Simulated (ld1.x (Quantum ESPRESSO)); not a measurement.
# A TM potential for dysprosium, from input to tests

Task: generate the file, and judge it by its errors in other configurations, its logarithmic derivatives, its ghosts and its cutoff.

The numbers are computed with ld1.x (Quantum ESPRESSO) 7.5 (PBE, scalar-relativistic, spin-unpolarised reference atom).

## (1) Starting point

Typed settings, in words:

```
element                 : dysprosium (Dy, Z = 66)
type                    : norm-conserving Troullier–Martins (Kleinman–Bylander form)
frozen core             : [Xe]
valence charge          : 12
reference configuration : 4f10 5d0 6s2 6p0
partial waves           : 6p (bound, empty): rc 3.85 bohr; 5d (bound, empty): rc 3.10 bohr; 4f (bound): rc 1.00 bohr; 6s (bound): rc 3.50 bohr
local potential         : the s channel
core correction         : a·sin(br)/r model core, default radius (core density twice the valence density)
```

## (2) Generating the potential

File Dy.in:

```
 &input
   title='Dy', zed=66., rel=1, dft='PBE', iswitch=3,
   config='[Xe] 4f10 5d0 6s2 6p0',
   nld=4, rlderiv=4.20, eminld=-2.0, emaxld=5.0, deld=0.02
 /
 &inputp
   pseudotype=2, tm=.true., lloc=0,
   nlcc=.true.,
   file_pseudopw='Dy.UPF', file_wfcaegen='ae.wfc', file_wfcncgen='nc.wfc', file_beta='beta', file_chi='chi'
 /
4
6P  2  1   0.00   0.00  3.85  3.85  0.0
5D  3  2   0.00   0.00  3.10  3.10  0.0
4F  4  3  10.00   0.00  1.00  1.00  0.0
6S  1  0   2.00   0.00  3.50  3.50  0.0
 &test
   configts(1)='4f10 5d0 6s2 6p0'
 /
```

On the command line:

```
$ ld1.x < Dy.in > Dy.out
```

Output in Dy.out (without the banner and most projector matrices):

```text
     Program LD1 v.7.5
     --------------------------- All-electron run ----------------------------

     Dy
     scalar relativistic calculation

     atomic number is 66.00
     dft =PBE   lsd =0 sic =0 latt =0  beta=0.20 tr2=1.0E-14
     Exchange-correlation= PBE
                           (   1   4   3   4   0   0   0)
     mesh =1265 r(mesh) = 100.51885 a.u. xmin = -7.00 dx = 0.01250
     1 Ry =  13.60569312 eV, c = 137.03599908

     n l     nl                  e(Ry)          e(Ha)          e(eV)
     1 0     1S 1( 2.00)     -3944.1473     -1972.0737    -53662.8578
     2 0     2S 1( 2.00)      -656.7874      -328.3937     -8936.0482
     2 1     2P 1( 6.00)      -582.7096      -291.3548     -7928.1676
     3 0     3S 1( 2.00)      -146.1942       -73.0971     -1989.0740
     3 1     3P 1( 6.00)      -123.4577       -61.7288     -1679.7271
     4 0     4S 1( 2.00)       -28.9153       -14.4576      -393.4120
     4 1     4P 1( 6.00)       -21.4321       -10.7160      -291.5981
     3 2     3D 1(10.00)       -94.2416       -47.1208     -1282.2229
     5 0     5S 1( 2.00)        -3.5954        -1.7977       -48.9178
     5 1     5P 1( 6.00)        -1.8631        -0.9315       -25.3485
     4 2     4D 1(10.00)       -11.2462        -5.6231      -153.0128
     4 3     4F 1(10.00)        -0.2284        -0.1142        -3.1081
     5 2     5D 1( 0.00)        -0.0860        -0.0430        -1.1706
     6 0     6S 1( 2.00)        -0.2753        -0.1377        -3.7460
     6 1     6P 1( 0.00)        -0.0852        -0.0426        -1.1592

     final scf error:  4.4E-15 reached in  29 iterations

     Etot =  -24314.518395 Ry,  -12157.259197 Ha, -330815.875712 eV

     Ekin =   26234.785417 Ry,   13117.392708 Ha,  356942.439527 eV
     Encl =  -59505.737388 Ry,  -29752.868694 Ha, -809616.801953 eV
     Eh   =    9482.429443 Ry,    4741.214722 Ha,  129015.025066 eV
     Exc  =    -525.995867 Ry,    -262.997934 Ha,   -7156.538353 eV

     normalization and overlap integrals

     s(1S/1S) =  1.000000  <r> =   0.0211  <r2> =    0.0006  r(max) =   0.0134
     s(2S/2S) =  1.000000  <r> =   0.0898  <r2> =    0.0095  r(max) =   0.0760
     s(2P/2P) =  1.000000  <r> =   0.0795  <r2> =    0.0077  r(max) =   0.0614
     s(3S/3S) =  1.000000  <r> =   0.2345  <r2> =    0.0628  r(max) =   0.2145
     s(3P/3P) =  1.000000  <r> =   0.2334  <r2> =    0.0631  r(max) =   0.2118
     s(4S/4S) =  1.000000  <r> =   0.5299  <r2> =    0.3169  r(max) =   0.4955
     s(4P/4P) =  1.000000  <r> =   0.5616  <r2> =    0.3588  r(max) =   0.5145
     s(3D/3D) =  1.000000  <r> =   0.2121  <r2> =    0.0528  r(max) =   0.1734
     s(5S/5S) =  1.000000  <r> =   1.3013  <r2> =    1.9082  r(max) =   1.1593
     s(5P/5P) =  1.000000  <r> =   1.5468  <r2> =    2.7304  r(max) =   1.3302
     s(4D/4D) =  1.000000  <r> =   0.6098  <r2> =    0.4317  r(max) =   0.5341
     s(4F/4F) =  1.000000  <r> =   0.8818  <r2> =    1.0934  r(max) =   0.5408
     s(5D/5D) =  1.000000  <r> =   3.5232  <r2> =   16.1394  r(max) =   2.1124
     s(6S/6S) =  1.000000  <r> =   4.1141  <r2> =   19.3101  r(max) =   3.4828
     s(6P/6P) =  1.000000  <r> =   5.9474  <r2> =   40.9488  r(max) =   4.8203

     ------------------------ End of All-electron run ------------------------

     --------------------- Generating NC pseudopotential ---------------------

      Generating local pot.: lloc=0, matching radius rcloc =   3.5000

      Computing core charge for nlcc:

       r > 0.79 : true rho core
       r < 0.79 : rho core = a sin(br)/r    a=  41.87  b=   3.25

      Integrated core pseudo-charge :  21.04

      Wfc   6P  rcut= 3.898  Using Troullier-Martins method

      Wfc   5D  rcut= 3.112  Using Troullier-Martins method

      Wfc   4F  rcut= 1.010  Using Troullier-Martins method

     ------------------- End of pseudopotential generation -------------------

     [... the all-electron block is printed once more ...]


     Computing logarithmic derivative in   4.17500

       Warning: n=4, l=3 expected 0 nodes, found 1
       Setting wfc to zero for this iteration
       (This warning will only be printed once per wavefunction)

     Computing logarithmic derivative in   4.17500
     Computing the partial wave expansion
       no projector for channel:   0
     R is outside the sphere for l=    1 j= 0.00
     R is outside the sphere for l=    2 j= 0.00
     R is outside the sphere for l=    3 j= 0.00

     ---------------------- Testing the pseudopotential ----------------------

     Dy
     scalar relativistic calculation

     atomic number is 66.00   valence charge is 12.00
     dft =PBE   lsd =0 sic =0 latt =0  beta=0.20 tr2=1.0E-14
     mesh =1265 r(mesh) = 100.51885 xmin = -7.00 dx = 0.01250

     n l     nl             e AE (Ry)        e PS (Ry)    De AE-PS (Ry)
     4 3     4F   1(10.00)       -0.22844       -0.22837       -0.00007
     3 2     5D   1( 0.00)       -0.08603       -0.08603       -0.00000
     1 0     6S   1( 2.00)       -0.27532       -0.27532        0.00000
     2 1     6P   1( 0.00)       -0.08520       -0.08520       -0.00000

     eps = 9.0E-16  iter = 22

     Etot =  -24314.518395 Ry,  -12157.259197 Ha, -330815.875712 eV
     Etotps =  -162.100584 Ry,     -81.050292 Ha,   -2205.490800 eV

     Ekin =     348.558826 Ry,     174.279413 Ha,    4742.384420 eV
     Encl =    -190.733554 Ry,     -95.366777 Ha,   -2595.062199 eV
     Ehrt =     117.895828 Ry,      58.947914 Ha,    1604.054451 eV
     Ecxc =     -74.401819 Ry,     -37.200909 Ha,   -1012.288315 eV
     (Ecc =     -43.460866 Ry,     -21.730433 Ha,    -591.315199 eV)
     Epseu=    -363.419865 Ry,    -181.709932 Ha,   -4944.579157 eV

     ---------------------- End of pseudopotential test ----------------------
```

It took 5.4 s on 1 thread of Intel Xeon Platinum 8259CL at 2.50GHz, shared host. This counts the later configuration tests of the new file too.

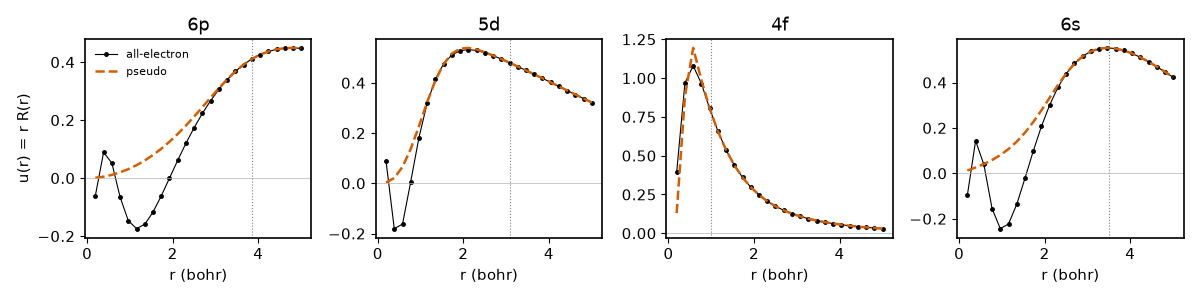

All-electron and pseudo partial waves (6p, 5d, 4f, 6s), with the matching radii dotted. The curves join 26 sampled radii, too few to resolve the innermost nodes.

[end of part 1 of 2]
